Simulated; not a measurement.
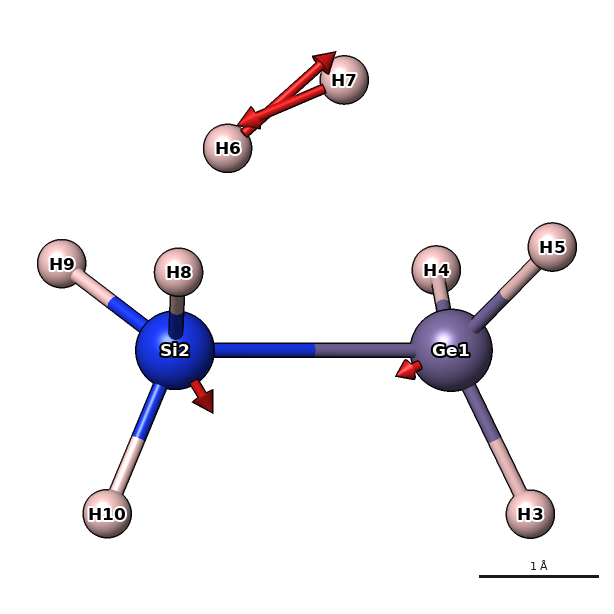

Arrows show the forces on the atoms, 0.2 Å of arrow for 1 eV/Å; forces under a tenth of the largest aren't drawn. Level of theory: PBE0-D4/def2-SVP.

> On which atom is the force largest, and how large is it?

On H6: 5.36 eV/Å.

List the force components in the frame of the picture (x right, y up, z towards the viewer), in eV/Å.

| atom | Fx | Fy | Fz |
| --- | --- | --- | --- |
| Ge1 | −1.05 | −0.49 | 0.46 |
| Si2 | 0.85 | −1.41 | −0.17 |
| H3 | 0.00 | −0.01 | 0.00 |
| H4 | 0.00 | 0.00 | 0.00 |
| H5 | 0.00 | 0.00 | 0.00 |
| H6 | 3.91 | 3.50 | −1.11 |
| H7 | −3.72 | −1.59 | 0.79 |
| H8 | 0.00 | −0.01 | 0.01 |
| H9 | −0.01 | 0.00 | 0.00 |
| H10 | 0.02 | 0.01 | 0.01 |

Cost: the PBE0-D4/def2-SVP run behind this (10 atoms in its input) took 68 s of wall time on 4 threads of AMD EPYC. The host was shared with other jobs. The program was a development build.
